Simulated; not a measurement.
# Electrostatic potential of Si/Y(0001)

A slab of Si/Y(0001) between vacuum on both sides (LDA, 5 × 5 k-points in the plane). The curve is the electrostatic potential energy of an electron, averaged over planes parallel to the surface; zero is the Fermi level.

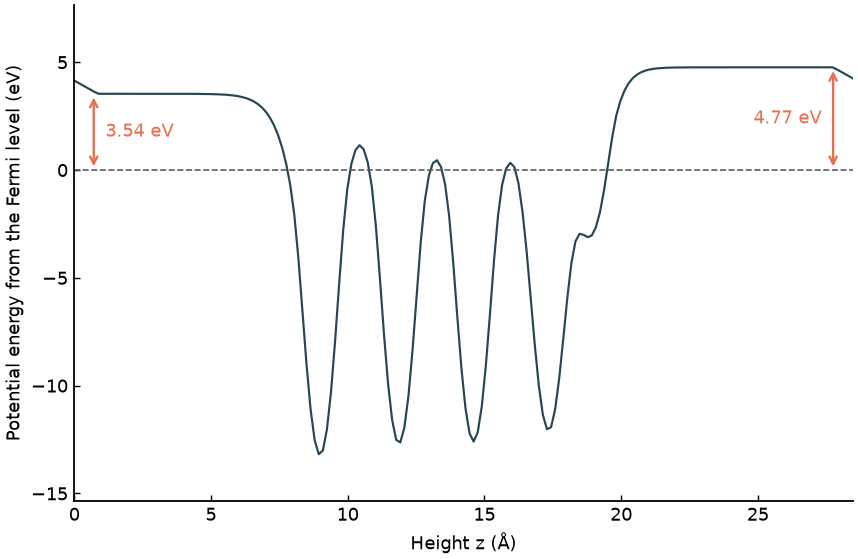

Away from the slab the potential is flat, and its height above the Fermi level is the work function: 4.77 eV on the upper face and 3.54 eV on the lower one. The difference of 1.23 eV is the step that the slab's dipole makes between its two sides. The kink at the cell's edge is the counter-step of the dipole correction. There is one Si atom to 23.1 Å² of surface. Si sits on the upper face alone, in hcp hollows; whether it would rather sit elsewhere isn't told here. The lower face is bare. Near the atoms the curve depends on how their cores are smoothed; only its flat parts count here. With so few layers the work function can still change by about a tenth of an eV as the slab grows.

Unless a measurement is named, the values are calculated.

Measured cost: 7.1 min on 4 threads of Intel Xeon Platinum 8259CL at 2.50GHz (Skylake/Cascade Lake), shared host (relaxation of atoms and DOS, LDA, Y8Si, 18 atoms, k-mesh 5×5×1, cutoff 420 eV).
